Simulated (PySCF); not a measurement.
# GaBr: what the fields show

```xyz
2

Ga    0.0000    0.0000   -1.2651
Br    0.0000    0.0000    1.1049
```

These are results of PBE0/x2c-SVPall, spin-free X2C-1e, Gaussian nucleus, at a bond length of 2.370 Å (PySCF 2.14.0), not measurements.

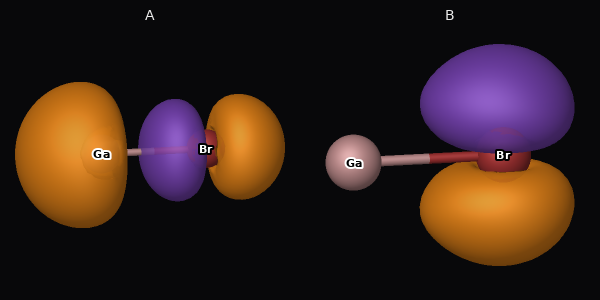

Figure 1. Two frontier orbitals, each drawn at the value that holds 80 % of its norm (orange and purple are the two phases), in no order; of a degenerate pair one member is drawn.

Q: Label each orbital by symmetry, say whether it is occupied, and order them by energy.

A: Orbital B: π, occupied, −8.04 eV; mainly on Br (95 %).
Orbital A: σ, occupied, −7.29 eV; shared between the atoms (Ga 55 %, Br 45 %).

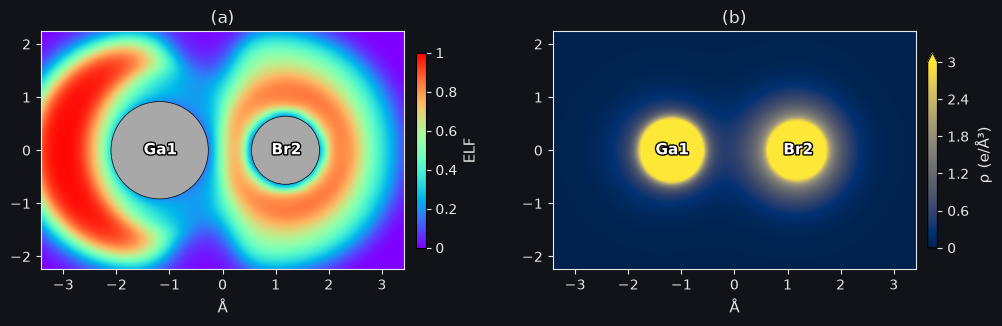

Figure 2. (a) electron localisation function; (b) electron density on a plane that holds the molecular axis. Grey discs cover the atomic cores in the ELF map.

Q: Interpret the plot.

A:
- The plane passes through Ga and Br nuclei.
- Ga–Br (2.37 Å): ρ is about 0.54 e/Å³ halfway, with its minimum of 0.48 e/Å³ about 1.0 Å from Ga; the ELF peaks at about 0.75 in the valence shell of Br, 0.9 Å from its nucleus, and is about 0.55 at the midpoint.
- The ELF also peaks beside Br2, away from the bonds: lone-pair regions.

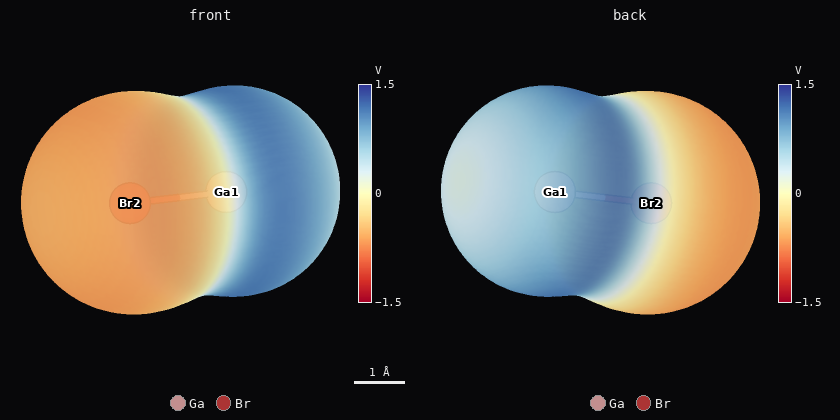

Figure 3. The electrostatic potential painted on the density surface at 0.001 e/bohr³, seen from the front and from behind; the colour scale runs from red (negative) to blue (positive).

Q: Which sites attract a positive test charge, and which a negative one?

A: A positive charge is drawn to the negative regions and a negative charge to the positive ones. The most negative region (about −0.7 V) lies over Br2, the most positive (about +1.2 V) over Ga1.
